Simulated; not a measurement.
# 5 BF3 + 5 H2 in a periodic box: molecular dynamics, part 2 of 3

The plan is to see how the packed molecules move, order and perhaps react. The start is relaxed first. Runs: 240 steps of 0.5 fs under a Langevin thermostat at 500 K; 270 steps of 0.5 fs under a Langevin thermostat at 500 K. The molecules were packed at random to 1.137 g/cm³.

DFT PBE+D3(BJ), plane waves, PAW, scalar-relativistic, no spin polarisation.

**6. The trajectory**

The trajectory, every 18 steps (energies from step 0); msd is the mean square displacement from the start, the centre of mass held:

| time (fs) | T (K) | potential energy change (meV/atom) | msd H (Å²) | msd F (Å²) | msd B (Å²) |
| --- | --- | --- | --- | --- | --- |
| 0.0 | 483 | 0.0 | 0.000 | 0.000 | 0.000 |
| 9.0 | 371 | 13.7 | 0.095 | 0.004 | 0.003 |
| 18.0 | 384 | 26.4 | 0.319 | 0.012 | 0.008 |
| 27.0 | 426 | 23.4 | 0.574 | 0.023 | 0.009 |
| 36.0 | 463 | 24.4 | 0.748 | 0.037 | 0.017 |
| 45.0 | 405 | 31.9 | 0.957 | 0.051 | 0.030 |
| 54.0 | 412 | 31.0 | 1.232 | 0.061 | 0.031 |
| 63.0 | 416 | 34.3 | 1.479 | 0.072 | 0.031 |
| 72.0 | 496 | 26.9 | 1.768 | 0.083 | 0.023 |
| 81.0 | 446 | 26.5 | 2.181 | 0.095 | 0.024 |
| 90.0 | 478 | 32.1 | 2.539 | 0.113 | 0.031 |
| 99.0 | 483 | 35.4 | 2.800 | 0.135 | 0.040 |
| 108.0 | 473 | 37.2 | 3.067 | 0.154 | 0.047 |
| 117.0 | 402 | 43.6 | 3.185 | 0.176 | 0.034 |
| 120.0 | 473 | 37.3 | 3.190 | 0.185 | 0.029 |

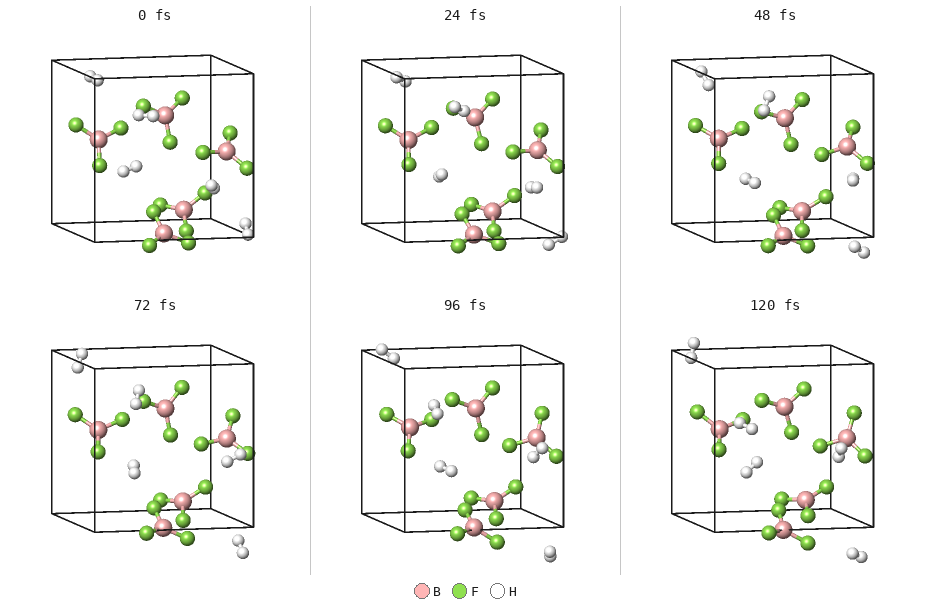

The system at six times, viewed slightly off an axis. Each atom of the cell is drawn once. Atoms are followed across the cell's faces. Sticks are the contacts of the first frame, kept unless stretched by 40 %.

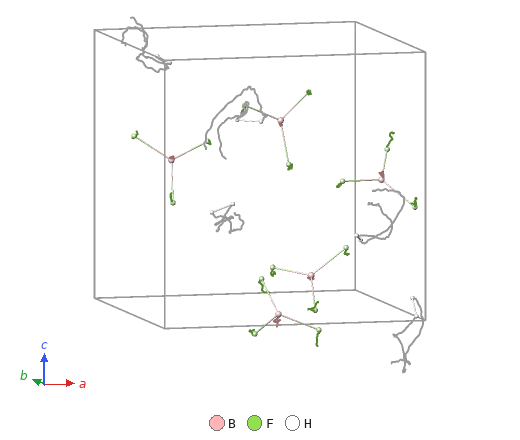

The track of every atom over the whole run, drawn from its starting place (pale balls).

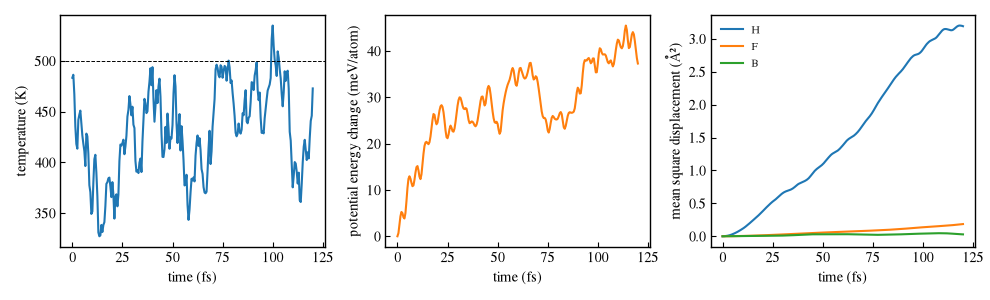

Traces against time; each panel has its own scale. The dashed line is the set temperature.

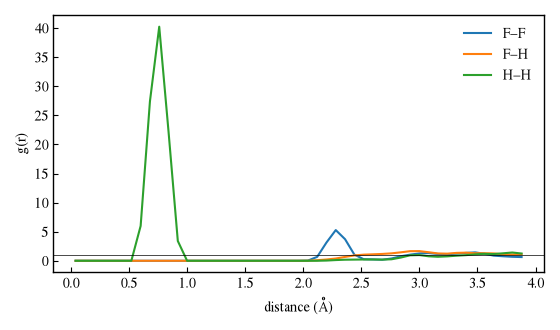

Pair distribution functions over the second half of the run, in bins of 0.08 Å, lightly smoothed, out to 4.0 Å.

First peaks of g(r) (not always the tallest), and, where a minimum follows, the mean number of second-named atoms round a first-named one up to the next minimum:

| pair | peak (Å) | height | minimum (Å) | neighbours |
| --- | --- | --- | --- | --- |
| F–F | 2.28 | 5.3 | 2.68 | 2.1 |
| F–H | 3.00 | 1.7 | - | - |
| H–H | 0.76 | 40.2 | 1.00 | 1.0 |

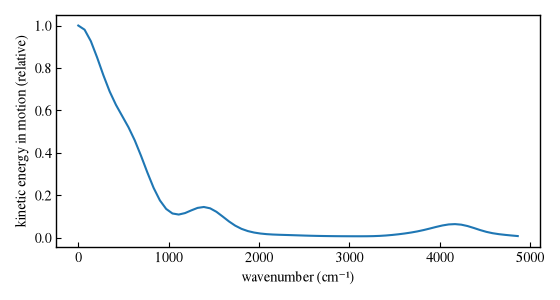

Power spectrum of the mass-weighted velocities; a run of 120 fs resolves no finer than about 560 cm⁻¹.

**7. Positions and forces**

Extended XYZ, with forces in eV/Å:

```xyz
30
Lattice="7.990 0.000 0.000 0.000 7.990 0.000 0.000 0.000 7.990" Properties=species:S:1:pos:R:3:forces:R:3 pbc="T T T" time_fs=40.0 T=494 dE=0.7496
B     5.408    4.197    0.687    0.861   -0.419    0.456
F     4.589    5.200    0.837   -0.442    0.455   -0.008
F     6.549    4.131    1.370   -0.017    0.298    0.114
F     5.161    3.189   -0.118   -0.408   -0.260   -0.579
B     3.446    0.308    0.049   -1.255    0.277   -0.333
F     4.616    0.146   -0.496    1.236   -0.101    0.075
F     3.177    1.285    0.912    0.278   -0.497    0.055
F     2.467   -0.489   -0.371   -0.143   -0.154    0.413
B     7.218    2.413    3.939   -0.405    0.008   -0.993
F     7.678    3.297    4.789    0.225    0.165    0.415
F     8.009    1.649    3.214    0.320    0.026    0.023
F     5.918    2.351    3.678   -0.259   -0.069    0.361
B     4.846    5.255    5.150    0.262    0.602   -1.148
F     5.813    5.637    5.972   -0.273   -0.268    0.251
F     3.596    5.055    5.568    0.585   -0.301   -0.088
F     5.167    5.191    3.837   -0.594   -0.257    1.102
B     2.039    7.077    4.028   -0.954    2.693   -0.378
F     3.262    7.426    4.423   -0.142   -0.480    0.242
F     0.977    7.716    4.597    1.116   -1.395    0.090
F     1.862    6.548    2.837    0.045   -0.844    0.095
H    -0.122    0.975   -0.792    0.047    0.003   -0.002
H    -0.829    0.745   -0.693   -0.053   -0.014    0.000
H     3.249    1.921    6.383   -1.390   -1.108   -0.530
H     2.660    1.368    6.198    1.273    1.414    0.256
H     6.541    7.553    2.577    0.157    1.032    0.037
H     6.442    6.839    2.523   -0.142   -0.991   -0.085
H     2.393    3.495    2.436   -0.176    0.506    0.027
H     2.674    2.814    2.468    0.152   -0.345    0.088
H     0.865    3.719    7.083   -0.964    0.181    0.763
H     0.238    3.819    7.559    1.060   -0.160   -0.719
30
Lattice="7.990 0.000 0.000 0.000 7.990 0.000 0.000 0.000 7.990" Properties=species:S:1:pos:R:3:forces:R:3 pbc="T T T" time_fs=80.0 T=468 dE=0.7612
B     5.474    4.200    0.641    0.189    1.923    0.556
F     4.610    5.252    0.689    0.780   -1.158    0.086
F     6.632    4.294    1.323   -0.794   -0.180   -0.234
F     5.233    3.165   -0.108   -0.211   -0.562   -0.300
B     3.389    0.166   -0.065    1.568    2.003   -0.315
F     4.572    0.072   -0.719   -1.245   -0.361    0.659
F     3.187    1.214    0.734    0.552    0.087    0.375
F     2.341   -0.549   -0.254   -0.892   -1.726   -0.691
B     7.192    2.373    3.869   -1.908    1.040    2.309
F     7.623    3.025    4.959    0.021    0.090   -0.474
F     7.993    1.657    3.193    1.349   -0.896   -1.702
F     5.867    2.373    3.668    0.446    0.023   -0.326
B     4.886    5.361    5.097    0.346   -0.756    1.858
F     5.789    5.554    6.085    0.050    0.280   -1.186
F     3.691    5.032    5.547   -0.800   -0.001   -0.118
F     5.157    5.273    3.829    0.367    0.178   -0.524
B     1.993    7.219    4.031    2.044   -0.942   -1.554
F     3.288    7.440    4.374   -1.015    0.143    0.002
F     1.012    7.789    4.634   -0.707    0.351    0.890
F     1.798    6.425    2.963   -0.080    0.413    0.711
H    -0.586    0.055   -1.441   -0.032   -0.991   -0.280
H    -0.584    0.741   -1.215   -0.018    1.021    0.359
H     2.582    2.697    6.156   -0.500   -1.116   -0.872
H     2.304    2.106    5.683    0.516    1.094    0.884
H     6.946    7.111    3.636   -0.128    0.102   -0.099
H     6.332    7.353    3.274    0.112    0.012    0.027
H     3.048    4.022    2.558   -0.042   -0.069   -0.014
H     2.889    3.343    2.277    0.004    0.019    0.033
H     0.501    5.201    7.327    0.089    0.074    0.325
H     0.654    5.386    8.050   -0.061   -0.096   -0.385
30
Lattice="7.990 0.000 0.000 0.000 7.990 0.000 0.000 0.000 7.990" Properties=species:S:1:pos:R:3:forces:R:3 pbc="T T T" time_fs=120.0 T=473 dE=1.1186
B     5.602    4.224    0.743   -1.671   -1.699   -1.622
F     4.641    5.136    0.710   -0.057   -0.144    0.025
F     6.721    4.490    1.319    1.171   -0.061    0.786
F     5.387    3.004    0.120    0.463    1.879    0.950
B     3.399    0.208   -0.196    1.833   -1.524   -0.126
F     4.564   -0.034   -0.851   -1.131    0.109   -0.108
F     3.429    1.187    0.653   -0.652    1.032    0.639
F     2.432   -0.689   -0.213   -0.155    0.337   -0.354
B     7.188    2.436    3.919   -1.852    0.401    0.430
F     7.643    2.747    5.103   -0.128    0.506    0.685
F     7.933    1.799    3.099    1.447   -0.890   -1.604
F     5.920    2.699    3.545    0.471    0.100    0.443
B     4.827    5.316    5.198    1.107   -0.367   -0.811
F     5.837    5.406    6.027    0.373    0.148    1.194
F     3.615    5.039    5.579   -0.710    0.022    0.195
F     5.205    5.383    3.929   -0.700    0.069   -0.503
B     2.088    7.244    3.969   -0.947   -0.065    2.578
F     3.333    7.544    4.365   -0.481    0.172   -0.788
F     1.081    7.693    4.792    1.196   -0.257   -1.363
F     1.807    6.328    3.077    0.201    0.274   -0.508
H    -1.140    0.100   -1.445   -1.478   -1.006    0.652
H    -0.596    0.480   -1.673    1.481    1.016   -0.560
H     2.013    3.208    4.728    0.773   -1.070   -0.225
H     2.465    2.604    4.492   -0.706    0.909    0.493
H     6.131    7.533    3.778    0.085    0.787   -0.605
H     6.168    8.145    3.295   -0.117   -0.823    0.540
H     2.449    3.571    2.264    1.115    0.518    0.639
H     3.051    3.850    2.709   -1.058   -0.466   -0.925
H     0.394    5.764    8.398    0.164    0.042    0.429
H     0.255    5.763    7.678   -0.037    0.052   -0.575
```

On run 1: Against a set 500 K the second half averages 446 K with a spread of 41 K (in equilibrium 30 atoms would scatter by about 75 K, over a far longer run). Over the second half H atoms stand 1.6 Å (root mean square) from where they began, and the farthest move is 2.8 Å.

**8. Run 2**

270 steps of 0.5 fs under a Langevin thermostat at 500 K, starting from the last frame of an earlier run, with new velocities.

Contents of input.yaml:

```yaml
accuracy: low
crystal:
  lattice:
    - [7.98957, 0.0, 0.0]
    - [0.0, 7.98957, 0.0]
    - [0.0, 0.0, 7.98957]
  atoms:
    - { symbol: B, position: [0.70118229, 0.52870649, 0.09294233] }
    - { symbol: F, position: [0.58093916, 0.64278309, 0.08881547] }
    - { symbol: F, position: [0.84120056, 0.56202604, 0.16513863] }
    - { symbol: F, position: [0.67428128, 0.37601205, 0.01499658] }
    - { symbol: B, position: [0.42538646, 0.02608521, -0.0245066] }
    - { symbol: F, position: [0.57118188, -0.00426907, -0.10645665] }
    - { symbol: F, position: [0.4292006, 0.1485651, 0.08179784] }
    - { symbol: F, position: [0.30437649, -0.08621522, -0.02663339] }
    - { symbol: B, position: [0.89969745, 0.30487419, 0.49051588] }
    - { symbol: F, position: [0.95661545, 0.34380673, 0.63872995] }
    - { symbol: F, position: [0.99296766, 0.22520027, 0.38786252] }
    - { symbol: F, position: [0.74100303, 0.33779428, 0.4436489] }
    - { symbol: B, position: [0.60422135, 0.6653841, 0.65061616] }
    - { symbol: F, position: [0.73060947, 0.67661017, 0.75436075] }
    - { symbol: F, position: [0.45245619, 0.63065774, 0.69832755] }
    - { symbol: F, position: [0.65151891, 0.67375269, 0.49170961] }
    - { symbol: B, position: [0.26137901, 0.90670273, 0.49674637] }
    - { symbol: F, position: [0.41718236, 0.94427126, 0.546382] }
    - { symbol: F, position: [0.13533898, 0.9628263, 0.59974424] }
    - { symbol: F, position: [0.22620759, 0.79207091, 0.38508927] }
    - { symbol: H, position: [-0.14268203, 0.01256136, -0.18088672] }
    - { symbol: H, position: [-0.07462318, 0.06013688, -0.20939611] }
    - { symbol: H, position: [0.25192066, 0.40158509, 0.59172991] }
    - { symbol: H, position: [0.30848456, 0.32587085, 0.56225457] }
    - { symbol: H, position: [0.76737781, 0.94287381, 0.47289109] }
    - { symbol: H, position: [0.77199307, 1.01944002, 0.41244896] }
    - { symbol: H, position: [0.30654364, 0.44696372, 0.28342092] }
    - { symbol: H, position: [0.38183236, 0.4818768, 0.33905915] }
    - { symbol: H, position: [0.04934658, 0.72139356, 1.05114098] }
    - { symbol: H, position: [0.03189194, 0.72134672, 0.96095074] }
basis:
  ecutwfc: 420.0
kpoints:
  mp_grid: { grid: [1, 1, 1] }
hamiltonian:
  xc: pbe
  dispersion: d3bj
scf:
  occupations: { method: fermi_dirac, width: 0.05 }
  lower_state_search: "off"
md:
  timestep: 0.5
  n_steps: 270
  ensemble: nvt_langevin
  temperature: 500.0
  initial_velocities: maxwell_boltzmann
  seed: 467731
  friction: 0.01
```

Started as:

```console
$ dft run input.yaml --threads 1 --pin off --max-ram 3072MiB --backend cpu --events-out ev --progress --plain --runs-dir out
```

Output, cut to the lines that bear on the results:

```text
Warning: md: disabling space-group detection — thermal motion breaks the input geometry's symmetry, so no spatial operation reduces the k-mesh or symmetrises the density; time reversal is kept, so that k and −k are solved as one point where they differ and the mesh holds both, and exact [...]
Warning: RAYON_NUM_THREADS=1 ignored (pool sized by the plan → 1); use --threads N
[...]
Pseudopotentials: kind: paw
Pseudopotential: B, paw, valence charge 3, recommended cutoff 420 eV (normal), B.paw
Pseudopotential: F, paw, valence charge 7, recommended cutoff 420 eV (normal), F.paw
[...]
md step     4: t =     2.00 fs  T =   491.0 K  F+E_penalty+E_count = -13077.96849475 eV  E_kin = 1.904084 eV  (7 SCF iters, 3 dispersion substeps)
[...]
md step     6: t =     3.00 fs  T =   480.0 K  F+E_penalty+E_count = -13077.93117532 eV  E_kin = 1.861352 eV  (5 SCF iters, 3 dispersion substeps)
[...]
md step     8: t =     4.00 fs  T =   471.7 K  F+E_penalty+E_count = -13077.85122651 eV  E_kin = 1.829039 eV  (6 SCF iters, 3 dispersion substeps)
md step     9: t =     4.50 fs  T =   456.5 K  F+E_penalty+E_count = -13077.82280559 eV  E_kin = 1.770409 eV  (5 SCF iters, 3 dispersion substeps)
md step    10: t =     5.00 fs  T =   437.3 K  F+E_penalty+E_count = -13077.82142619 eV  E_kin = 1.695875 eV  (7 SCF iters, 3 dispersion substeps)
```

**9. The log goes on: dynamics from the last frame of the run before**

Output, continued, cut to the lines that bear on the results:

```text
md step    11: t =     5.50 fs  T =   433.6 K  F+E_penalty+E_count = -13077.85729325 eV  E_kin = 1.681515 eV  (5 SCF iters, 3 dispersion substeps)
[...]
md step    26: t =    13.00 fs  T =   418.2 K  F+E_penalty+E_count = -13077.89120157 eV  E_kin = 1.621547 eV  (5 SCF iters, 3 dispersion substeps)
[...]
  atom   3  F      0.61710536    -0.72957025    -0.57385097
  atom   4  F      0.81171039    -0.44045425    -0.16523712
  atom   5  B     -1.57935523     0.24455506     0.54188569
  atom   6  F      1.82559686    -0.27796738    -0.83773707
  atom   7  F     -0.48253077    -1.04270088    -0.01086421
  atom   8  F      0.53692082     1.22347837    -0.17783796
[...]
--- MD trajectory: 270 steps, t = 0.0 → 135.0 fs ---
  final state: T = 351.4 K   F+E_penalty+E_count = -13077.53828620 eV   E_kin = 1.362790 eV
```

Run time: 10 min. Hardware: 1 thread of an x86-64 CPU, shared host; peak memory 0.54 GiB.

**10. The trajectory**

One step in 11; energies are changes from step 0; msd is the mean square displacement from the start, the centre of mass held:

| time (fs) | T (K) | potential energy change (meV/atom) | msd H (Å²) | msd F (Å²) | msd B (Å²) |
| --- | --- | --- | --- | --- | --- |
| 0.0 | 483 | 0.0 | 0.000 | 0.000 | 0.000 |
| 5.5 | 434 | 3.4 | 0.033 | 0.002 | 0.002 |
| 11.0 | 468 | -2.9 | 0.104 | 0.007 | 0.009 |
| 16.5 | 408 | 6.7 | 0.192 | 0.014 | 0.017 |
| 22.0 | 479 | -1.8 | 0.301 | 0.023 | 0.019 |
| 27.5 | 424 | -1.8 | 0.427 | 0.034 | 0.013 |
| 33.0 | 450 | -3.1 | 0.575 | 0.045 | 0.012 |
| 38.5 | 507 | -5.4 | 0.719 | 0.057 | 0.014 |
| 44.0 | 427 | 0.7 | 0.863 | 0.074 | 0.010 |
| 49.5 | 403 | 4.6 | 0.982 | 0.091 | 0.007 |
| 55.0 | 398 | -2.0 | 1.066 | 0.110 | 0.010 |
| 60.5 | 480 | -6.9 | 1.144 | 0.129 | 0.020 |
| 66.0 | 392 | 5.9 | 1.219 | 0.150 | 0.036 |
| 71.5 | 450 | 3.5 | 1.272 | 0.174 | 0.044 |
| 77.0 | 445 | 1.7 | 1.353 | 0.200 | 0.043 |
| 82.5 | 366 | 7.8 | 1.461 | 0.226 | 0.045 |
| 88.0 | 438 | 4.1 | 1.527 | 0.252 | 0.053 |
| 93.5 | 299 | 19.6 | 1.592 | 0.275 | 0.053 |
| 99.0 | 381 | 11.4 | 1.761 | 0.294 | 0.049 |
| 104.5 | 354 | 9.7 | 1.898 | 0.311 | 0.053 |
| 110.0 | 422 | 5.6 | 2.000 | 0.325 | 0.060 |
| 115.5 | 527 | -1.8 | 2.131 | 0.341 | 0.062 |
| 121.0 | 404 | 9.5 | 2.271 | 0.360 | 0.064 |
| 126.5 | 360 | 12.8 | 2.354 | 0.376 | 0.068 |
| 132.0 | 382 | 9.6 | 2.477 | 0.390 | 0.080 |
| 135.0 | 351 | 14.0 | 2.520 | 0.397 | 0.085 |

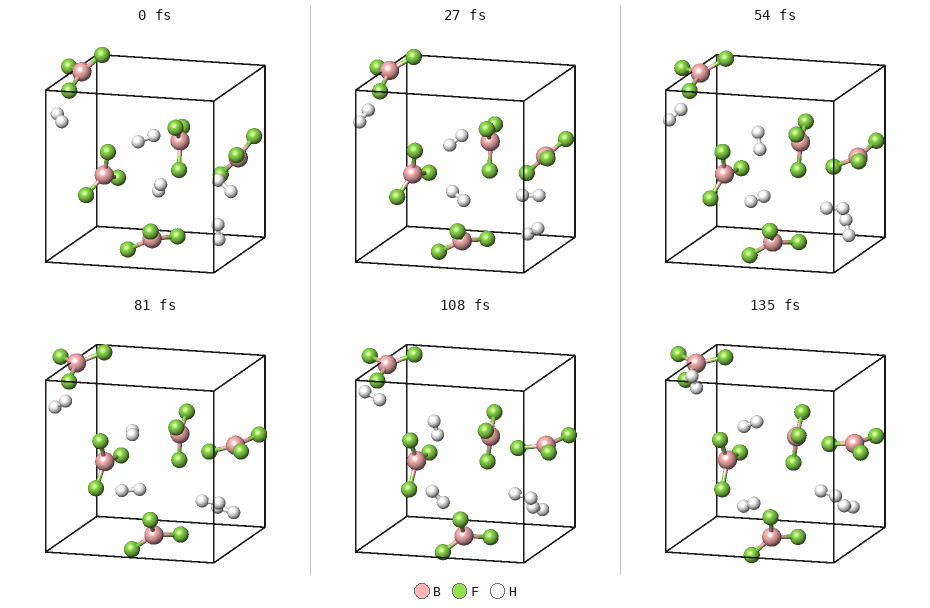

The system at six times, viewed slightly off an axis. Each atom of the cell is drawn once. Atoms are followed across the cell's faces. Sticks are the contacts of the first frame, kept unless stretched by 40 %.

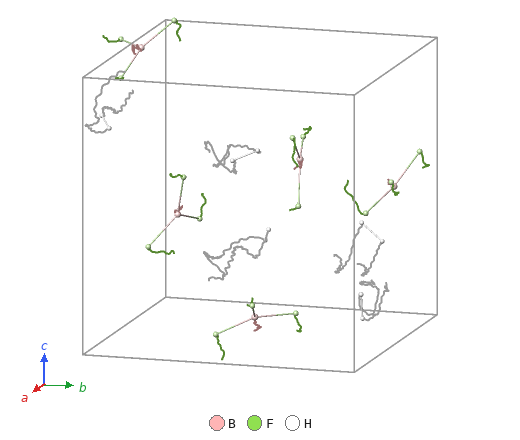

The track of every atom over the whole run, drawn from its starting place (pale balls).

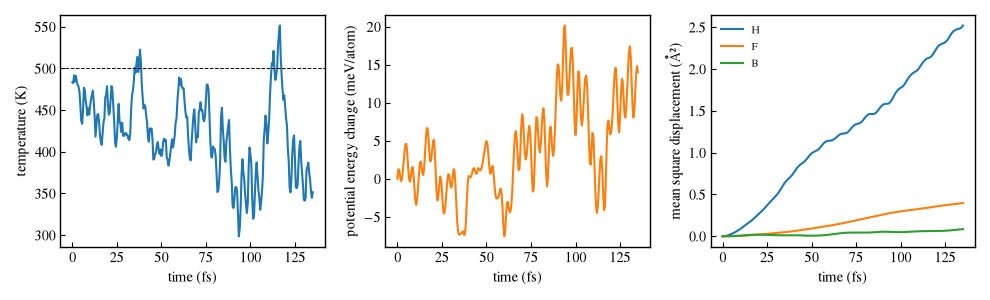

Traces against time; each panel has its own scale. The dashed line is the set temperature.

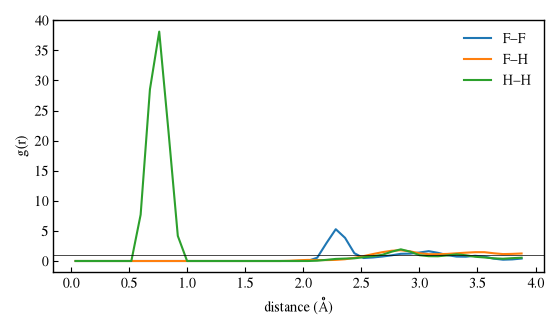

Pair distribution functions over the second half of the run, in bins of 0.08 Å, lightly smoothed, out to 4.0 Å.

First peaks of g(r) (not always the tallest), and, where a minimum follows, the mean number of second-named atoms round a first-named one up to the next minimum:

| pair | peak (Å) | height | minimum (Å) | neighbours |
| --- | --- | --- | --- | --- |
| F–F | 2.28 | 5.3 | 2.52 | 2.1 |
| F–H | 2.84 | 1.8 | - | - |
| H–H | 0.76 | 38.1 | 1.00 | 1.0 |

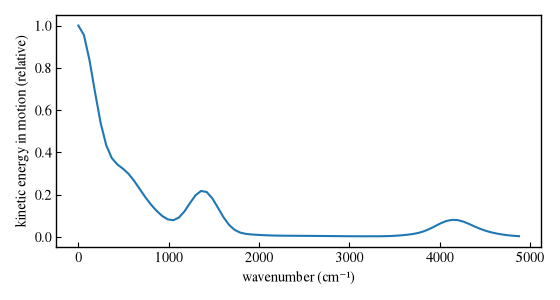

Power spectrum of the mass-weighted velocities; a run of 135 fs resolves no finer than about 490 cm⁻¹.

(Part 2 of 3 ends here.)
